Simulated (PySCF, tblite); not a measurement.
# CN₂OSe, a complex of two parts: NMR shifts, interaction energy, infrared bands, spin-spin couplings and electronic excitations

Wanted: the NMR shifts, interaction energy, infrared bands, spin-spin couplings and electronic excitations for `O=C=[Se]` with `N#N`.

Computed with tblite 0.8.0 and PySCF 2.14.0; each step states its level. No surroundings beyond the atoms listed, unless a continuum is named. Atoms count from 0, parts from 1.

### 1 The system as given

5 atoms, charge 0, multiplicity 1; geometry: rigid parts in contact. Parts: 1 = atoms 0–2, `O=C=[Se]`, charge 0; 2 = atoms 3–4, `N#N`, charge 0.

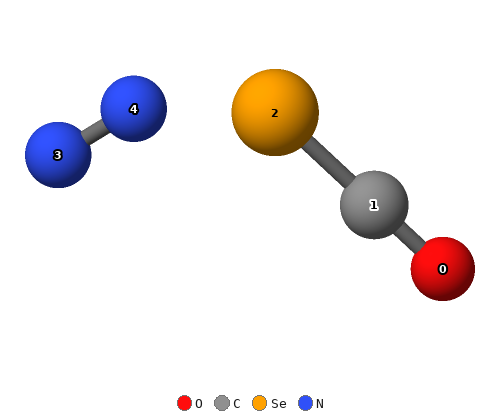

The starting geometry (oxygen red, carbon grey, selenium orange, nitrogen blue), atoms numbered.

### 2 Bringing the parts together with GFN2-xTB

Job settings and geometry (Å):

```
{"job": {"kind": "dock", "xc": "GFN2-xTB", "basis": "xTB"}, "charge": 0, "multiplicity": 1, "parts": [{"atoms": "0-2", "charge": 0, "multiplicity": 1}, {"atoms": "3-4", "charge": 0, "multiplicity": 1}]}
O      0.892176     0.833619     0.515232
C      0.115091     0.107553     0.066442
Se    -1.007267    -0.941172    -0.581673
N     -0.372681    -2.862751    -3.378953
N     -0.299387    -3.181854    -2.330660
```

Level: GFN2-xTB search for minima from random contacts, gas phase.

On the command line:

```sh
OMP_NUM_THREADS=1 python cluster_run.py task.json out
```

This one command runs all jobs of the session in turn.

Output:

```text
step      E/eV     max force
  0    -412.16965    0.118
  1    -412.17007    0.128
  2    -412.17545    0.432
  3    -412.17773    0.311
  4    -412.17893    0.532
  5    -412.18016    0.378
  6    -412.18146    0.211
  7    -412.18261    0.125
  8    -412.18423    0.242
  9    -412.18492    0.149
 10    -412.18513    0.124
 11    -412.18520    0.036
 12    -412.18524    0.035
 13    -412.18559    0.153
 14    -412.18603    0.182
 15    -412.18661    0.534
 16    -412.18830    0.191
 17    -412.19095    0.181
 18    -412.16466    2.893
 19    -412.19254    0.163
 20    -412.19333    0.133
 21    -412.19253    0.929
 22    -412.19468    0.080
 23    -412.19511    0.150
 24    -412.19571    0.479
 25    -412.19630    0.382
 26    -412.20344    0.317
 27    -412.21441    0.564
 28    -412.21997    0.643
 29    -412.21988    0.449
 30    -412.22600    0.936
 31    -412.22735    0.497
 32    -412.23199    0.247
 33    -412.23416    0.455
 34    -412.23624    0.381
 35    -412.23929    0.132
 36    -412.23966    0.096
 37    -412.23973    0.068
 38    -412.23981    0.049
 39    -412.23990    0.045
 40    -412.24008    0.065
 41    -412.24018    0.043
 42    -412.24029    0.048
 43    -412.24042    0.062
 44    -412.24059    0.085
 45    -412.24077    0.063
 46    -412.24096    0.062
 47    -412.24126    0.072
 48    -412.24162    0.053
 49    -412.24183    0.051
 50    -412.24180    0.171
 51    -412.24189    0.027
 52    -412.24191    0.024
 53    -412.24197    0.021
 54    -412.24211    0.029
 55    -412.24232    0.046
 56    -412.24264    0.050
 57    -412.24289    0.092
 58    -412.24262    0.221
 59    -412.24303    0.084
 60    -412.24308    0.077
 61    -412.24316    0.059
 62    -412.24321    0.025
 63    -412.24330    0.086
 64    -412.24335    0.019
 65    -412.24337    0.009

distinct minima (kcal/mol above the one taken): 0.00 1.51
by PBE0-D3(BJ)/def2-SVP single points: 0.00 0.98
binding energy -4.226 kcal/mol
```

Relaxation path: (not every step is listed)

```csv
step,energy from step 0 (eV),largest force (eV/Å)
0,0.0000,0.1179
2,-0.0058,0.4323
4,-0.0093,0.5323
6,-0.0118,0.2112
8,-0.0146,0.2414
10,-0.0155,0.1236
12,-0.0156,0.0347
14,-0.0164,0.1821
16,-0.0187,0.1917
20,-0.0237,0.1328
24,-0.0261,0.4790
28,-0.0503,0.6429
32,-0.0623,0.2469
36,-0.0700,0.0968
40,-0.0704,0.0657
44,-0.0709,0.0845
48,-0.0720,0.0526
52,-0.0723,0.0242
56,-0.0730,0.0503
58,-0.0730,0.2206
60,-0.0734,0.0776
62,-0.0736,0.0254
64,-0.0737,0.0194
65,-0.0737,0.0091
```

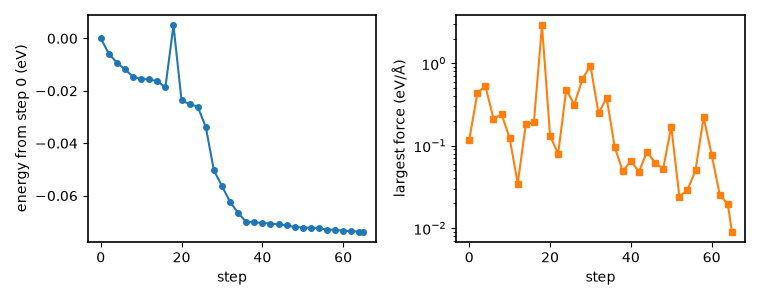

Energy and largest force along the relaxation.

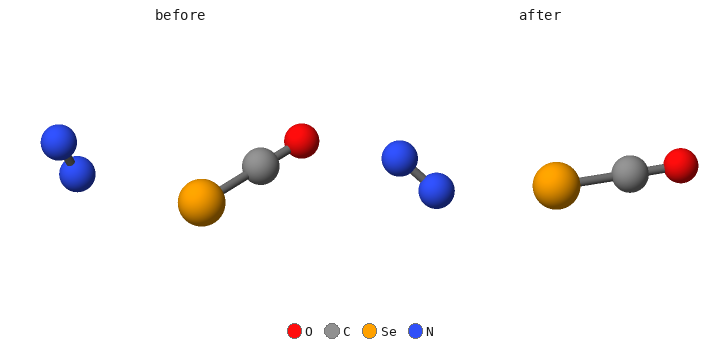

The geometry before (left) and after (right).

Distances of close pairs at the start and the end, largest changes first:

```csv
bond,before (Å),after (Å),change (Å)
C1–Se2,1.667,1.671,+0.004
O0–C1,1.154,1.152,-0.002
N3–N4,1.098,1.096,-0.002
```

Contacts between the parts in the structure taken on (a selection, picked against the atoms' radii; other short pairs can be missing):

```csv
atoms,distance (Å),kind (by distance and angle),angle (°)
Se2···N4,2.69,chalcogen bond,173
```

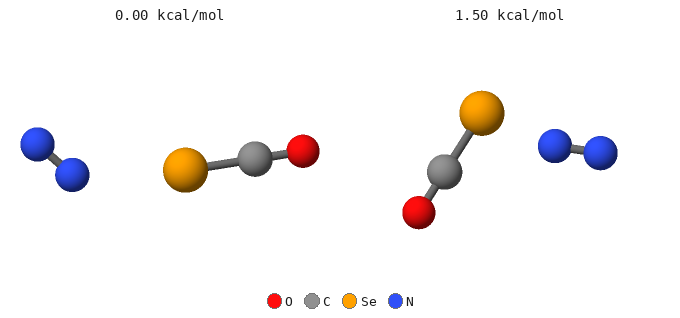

The minima found from 6 starts, with xTB energies counted from the lowest.

### 3 Geometry optimisation at PBE0-D3(BJ)/def2-SVPD

Job settings and geometry (Å):

```
{"job": {"xc": "PBE0", "basis": "def2-SVPD", "d3": "d3bj", "grid": 2, "kind": "geom", "shake": 0.01}, "charge": 0, "multiplicity": 1, "parts": [{"atoms": "0-2", "charge": 0, "multiplicity": 1}, {"atoms": "3-4", "charge": 0, "multiplicity": 1}]}
O      0.564928     1.094579     0.868861
C      0.217214     0.227629     0.202690
Se    -0.259625    -1.056254    -0.766141
N     -0.389615    -3.318916    -3.510997
N     -0.780020    -3.028468    -2.524731
```

Output:

```text
step   0  E = -2623.43085131  max force = 0.015141
step   1  E = -2623.43581137  max force = 0.005104
step   2  E = -2623.43701349  max force = 0.001597
step   3  E = -2623.43758173  max force = 0.000724
step   4  E = -2623.43779228  max force = 0.000431
step   5  E = -2623.43787170  max force = 0.000336
step   6  E = -2623.43790425  max force = 0.000358
step   7  E = -2623.43793018  max force = 0.000363
step   8  E = -2623.43797041  max force = 0.000292
step   9  E = -2623.43799734  max force = 0.000304
step  10  E = -2623.43802111  max force = 0.000258
step  11  E = -2623.43803890  max force = 0.000123
step  12  E = -2623.43804560  max force = 0.000132
optimisation converged
```

Run time: 70 s. Hardware: 1 thread of Arm Neoverse V2, shared host; peak memory 0.52 GiB.

Along the way:

```csv
step,energy from step 0 (eV),largest force component (eV/Å)
0,0.0000,0.7786
1,-0.1350,0.2625
2,-0.1677,0.0821
3,-0.1831,0.0372
4,-0.1889,0.0222
5,-0.1910,0.0173
6,-0.1919,0.0184
7,-0.1926,0.0187
8,-0.1937,0.0150
9,-0.1945,0.0156
10,-0.1951,0.0133
11,-0.1956,0.0063
12,-0.1958,0.0068
```

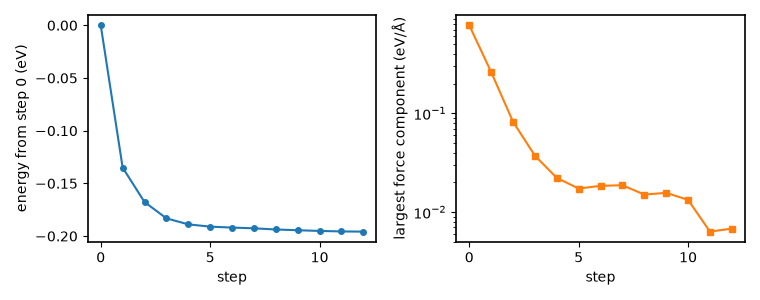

Energy and largest force along the relaxation.

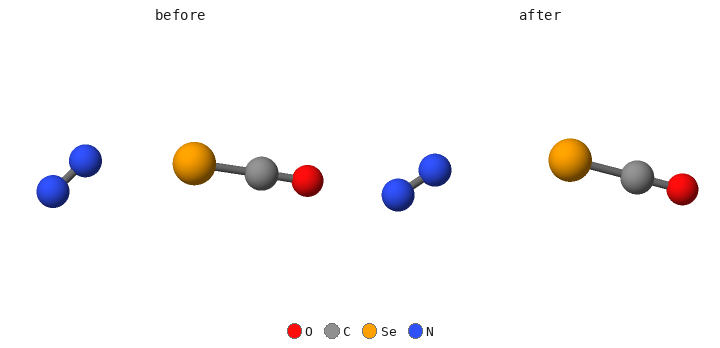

The geometry before (left) and after (right).

Close pairs (by a distance rule), those that changed most:

```csv
bond,before (Å),after (Å),change (Å)
C1–Se2,1.678,1.710,+0.033
O0–C1,1.147,1.154,+0.007
N3–N4,1.100,1.098,-0.002
```

The end geometry stands in the next job.

```csv
at the end point,value
point group (found at 0.08 Å tolerance),Cs
"rotational constants (GHz, main isotopes)","36.921, 0.914, 0.892"
dipole moment (D),1.05
```

Contacts at the end point (a selection, picked against the atoms' radii; other short pairs can be missing):

```csv
atoms,distance (Å),kind (by distance and angle),angle (°)
Se2···N4,3.35,inside the van der Waals sum,–
```

Against the parts relaxed at this level the binding energy is -1.46 kcal/mol, without counterpoise.

### 4 NMR shieldings: PBE0/pcSseg-2

Job settings and geometry (Å):

```
{"job": {"kind": "nmr", "xc": "PBE0", "basis": "pcSseg-2"}, "charge": 0, "multiplicity": 1, "parts": [{"atoms": "0-2", "charge": 0, "multiplicity": 1}, {"atoms": "3-4", "charge": 0, "multiplicity": 1}]}
O      0.678058     1.384261     1.029613
C      0.269081     0.471190     0.453644
Se    -0.331587    -0.880071    -0.405856
N     -0.479553    -3.623920    -3.761936
N     -0.752109    -3.196422    -2.788459
```

Level: GIAO PBE0/pcSseg-2 NMR shielding, non-relativistic, gas phase.

Output:

```text
coarse grid: 27936 points
cycle   1  E = -2623.9289302347  dE = -4.075e-01  |g| = 1.079e+00  |ddm| = 2.067e+00
cycle   2  E = -2623.5524611159  dE =  3.765e-01  |g| = 1.681e+00  |ddm| = 8.306e-01
cycle   3  E = -2623.9663359528  dE = -4.139e-01  |g| = 5.166e-01  |ddm| = 8.147e-01
cycle   4  E = -2624.0137005573  dE = -4.736e-02  |g| = 1.482e-01  |ddm| = 3.200e-01
cycle   5  E = -2624.0177402342  dE = -4.040e-03  |g| = 9.381e-02  |ddm| = 1.623e-01
cycle   6  E = -2624.0198851397  dE = -2.145e-03  |g| = 1.458e-02  |ddm| = 6.374e-02
cycle   7  E = -2624.0199025929  dE = -1.745e-05  |g| = 9.835e-03  |ddm| = 9.521e-03
cycle   8  E = -2624.0199212423  dE = -1.865e-05  |g| = 1.241e-03  |ddm| = 4.915e-03
cycle   9  E = -2624.0199215072  dE = -2.650e-07  |g| = 1.221e-04  |ddm| = 9.665e-04
final grid: 57480 points
cycle  10  E = -2624.0199353770  dE = -3.037e-08  |g| = 1.752e-04  |ddm| = 1.653e-03
cycle  11  E = -2624.0199353508  dE =  2.620e-08  |g| = 3.579e-04  |ddm| = 3.760e-04
cycle  12  E = -2624.0199353843  dE = -3.349e-08  |g| = 4.298e-05  |ddm| = 2.588e-04
cycle  13  E = -2624.0199353846  dE = -3.229e-10  |g| = 1.964e-05  |ddm| = 2.848e-05
converged SCF energy = -2624.0199353846

GIAO shielding tensors (ppm)
atom      isotropic    diamagn.    paramagn.     s11        s22        s33       span
  0 O       27.520     393.909    -366.389   -166.432   -166.089    415.081    581.512
  1 C        4.824     260.069    -255.244   -138.257   -138.180    290.911    429.169
  2 Se    2291.194    3003.461    -712.268   1931.884   1933.874   3007.823   1075.939
  3 N      -94.369     324.919    -419.288   -311.170   -311.141    339.202    650.372
  4 N      -91.327     325.558    -416.885   -308.742   -307.059    341.818    650.560

== part 1 alone, relaxed ==
coarse grid: 17696 points
cycle   1  E = -2514.4859792427  dE = -5.393e-01  |g| = 1.075e+00  |ddm| = 1.680e+00
cycle   2  E = -2514.1031626890  dE =  3.828e-01  |g| = 1.688e+00  |ddm| = 8.246e-01
cycle   3  E = -2514.5222561032  dE = -4.191e-01  |g| = 5.128e-01  |ddm| = 8.155e-01
cycle   4  E = -2514.5692293105  dE = -4.697e-02  |g| = 1.431e-01  |ddm| = 3.146e-01
cycle   5  E = -2514.5730595828  dE = -3.830e-03  |g| = 8.903e-02  |ddm| = 1.575e-01
cycle   6  E = -2514.5750924464  dE = -2.033e-03  |g| = 9.332e-03  |ddm| = 6.299e-02
cycle   7  E = -2514.5751046679  dE = -1.222e-05  |g| = 1.588e-03  |ddm| = 6.765e-03
cycle   8  E = -2514.5751051561  dE = -4.882e-07  |g| = 1.468e-04  |ddm| = 1.275e-03
final grid: 35496 points
cycle   9  E = -2514.5751031219  dE = -6.548e-10  |g| = 1.824e-04  |ddm| = 2.700e-04
cycle  10  E = -2514.5751030905  dE =  3.137e-08  |g| = 3.854e-04  |ddm| = 3.860e-04
cycle  11  E = -2514.5751031301  dE = -3.957e-08  |g| = 4.381e-05  |ddm| = 2.759e-04
cycle  12  E = -2514.5751031304  dE = -3.238e-10  |g| = 1.808e-05  |ddm| = 2.420e-05
converged SCF energy = -2514.5751031304

GIAO shielding tensors (ppm)
atom      isotropic    diamagn.    paramagn.     s11        s22        s33       span
  0 O       26.341     393.593    -367.252   -168.370   -168.369    415.761    584.132
  1 C        4.625     259.857    -255.232   -138.496   -138.495    290.867    429.363
  2 Se    2296.414    3002.930    -706.515   1940.740   1940.742   3007.761   1067.021

== part 2 alone, relaxed ==
coarse grid: 2128 points
cycle   1  E = -109.4387458771  dE =  1.286e-01  |g| = 9.588e-02  |ddm| = 1.182e+00
cycle   2  E = -109.4401323128  dE = -1.386e-03  |g| = 4.609e-02  |ddm| = 1.055e-01
cycle   3  E = -109.4405394196  dE = -4.071e-04  |g| = 8.183e-03  |ddm| = 5.347e-02
cycle   4  E = -109.4405527259  dE = -1.331e-05  |g| = 5.018e-04  |ddm| = 6.750e-03
cycle   5  E = -109.4405527650  dE = -3.913e-08  |g| = 8.622e-05  |ddm| = 7.318e-04
final grid: 21984 points
cycle   6  E = -109.4443765783  dE = -9.617e-06  |g| = 2.355e-03  |ddm| = 1.068e-02
cycle   7  E = -109.4443772454  dE = -6.672e-07  |g| = 1.571e-03  |ddm| = 3.630e-03
cycle   8  E = -109.4443777469  dE = -5.015e-07  |g| = 2.040e-05  |ddm| = 1.581e-03
cycle   9  E = -109.4443777470  dE = -6.349e-11  |g| = 5.794e-06  |ddm| = 3.321e-05
converged SCF energy = -109.4443777470

GIAO shielding tensors (ppm)
atom      isotropic    diamagn.    paramagn.     s11        s22        s33       span
  0 N      -93.816     325.007    -418.823   -310.549   -310.548    339.648    650.197
  1 N      -93.816     325.007    -418.823   -310.549   -310.548    339.648    650.197
```

It took 23 s on 1 thread of Arm Neoverse V2, shared host; peak memory 0.79 GiB.

No reference compound was run at this level, so shieldings alone are listed.

```csv
atoms,environment,σ (ppm)
C1,"carbon bonded to O, Se",4.8
O0,oxygen bonded to C,27.5
Se2,selenium bonded to C,2291
N3,nitrogen bonded to N,-94.4
N4,nitrogen bonded to N,-91.3
```

Charges from the same density, by scheme (e):

```csv
atoms,Mulliken,IAO,Hirshfeld,ESP fit
O0,-0.21,-0.25,-0.13,-0.21
C1,0.33,0.22,0.14,0.34
Se2,-0.12,0.03,-0.03,-0.22
N3,0.00,0.01,0.01,-0.09
N4,0.00,-0.01,0.00,0.17
```

Mulliken charges:

```csv
atom,value (e)
O0,-0.21
C1,0.33
Se2,-0.12
N3,0.00
N4,0.00
```

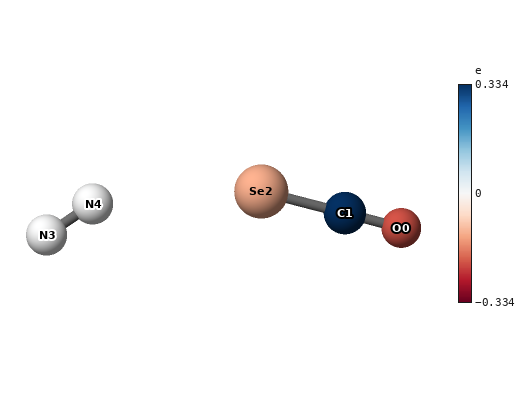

Mulliken charges, as colours on the atoms.

Mayer bond orders: O0–C1 2.14, C1–Se2 1.95, N3–N4 2.72.

What binding changes (parts relaxed alone, same level, their own basis):

```csv
atom,σ alone (ppm),σ in the cluster,shift on binding (ppm)
Se2,2296.41,2291.19,+5.22
N4,-93.82,-91.33,-2.49
O0,26.34,27.52,-1.18
N3,-93.82,-94.37,+0.55
C1,4.62,4.82,-0.20
```

(Part 1 of 3 ends here.)
